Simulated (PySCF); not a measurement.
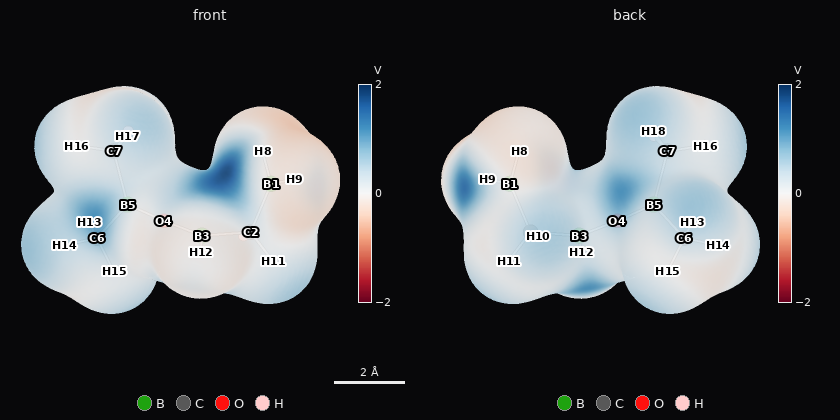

Figure 1: C$_{3}$H$_{11}$B$_{3}$O. The molecular electrostatic potential painted on the density surface at 0.002 e/bohr³, seen from the front and from behind; the colour scale runs from red (negative) to blue (positive).

Geometry: GFN2-xTB.

These are results of PBE0/pcSseg-1, SCF density, gas phase, non-relativistic (PySCF), not measurements.

Input

```
{"job": {"kind": "nmr", "xc": "PBE0", "basis": "pcSseg-1"}, "charge": 0, "multiplicity": 1}
B      2.466722     1.619440    -0.421625
C      2.394475     0.116237    -0.023606
B      1.154736    -0.000898     1.001480
O     -0.043819    -0.229213     0.556419
B     -1.215906    -0.447350     0.017753
C     -1.734415    -1.945619    -0.194044
C     -2.126231     0.790201    -0.426249
H      1.872372     2.015514    -1.350148
H      3.079793     2.374275     0.230761
H      2.194540    -0.532185    -0.875517
H      3.292431    -0.228572     0.484948
H      1.323133     0.125470     2.163792
H     -2.145099    -2.088385    -1.190577
H     -2.535662    -2.171680     0.507148
H     -0.950344    -2.683070    -0.041602
H     -3.187131     0.596626    -0.294616
H     -1.875645     1.699187     0.115059
H     -1.972710     0.996339    -1.484363
```

Run with:

```sh
OMP_NUM_THREADS=1 python probes_run.py task.json out
```

**Which sites attract a positive test charge, and which a negative one?**

A positive charge is drawn to the negative regions and a negative charge to the positive ones. The most negative region (about −0.4 V) lies over H9, the most positive (about +1.6 V) over B1 and B3.

**What dipole moment does the calculation give?**

Its dipole moment is 0.97 D.

The PBE0/pcSseg-1 NMR shielding run behind this (18 atoms in its input) took 56 s of wall time on one thread of Arm Neoverse N1, with a peak memory of 0.78 GiB. The host was shared, so the time is rough.
